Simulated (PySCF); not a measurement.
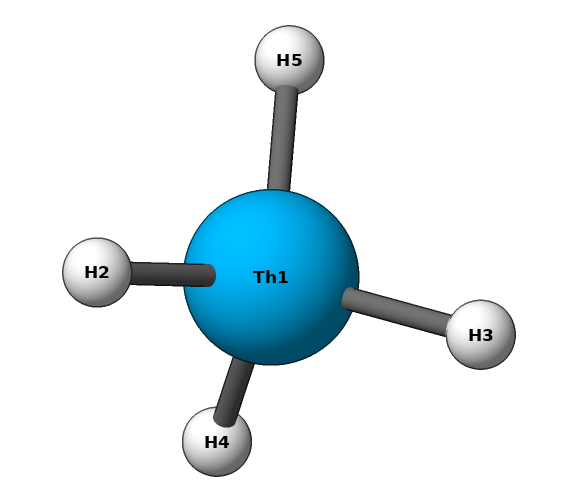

The questions are on atomic polar tensor charges. Charge 0, singlet. Computed geometry: PBE0/RSC97/def2-TZVP with core potentials optimisation. Method: RKS-based PBE0, Th Stuttgart RSC 1997 with ECP60, H def2-TZVP; scalar-relativistic core potentials; density fitting (PySCF 2.14.0).

List the atomic polar tensor charges.

```json
{"atom": "Th1", "value (e)": "1.93"}
{"atom": "H2", "value (e)": "−0.48"}
{"atom": "H3", "value (e)": "−0.48"}
{"atom": "H4", "value (e)": "−0.48"}
{"atom": "H5", "value (e)": "−0.48"}
```

The search tried a few shapes and spins; others may lie lower.

The PySCF run behind this (5 atoms in its input) took 16 s of wall time on 4 threads (processor not recorded).
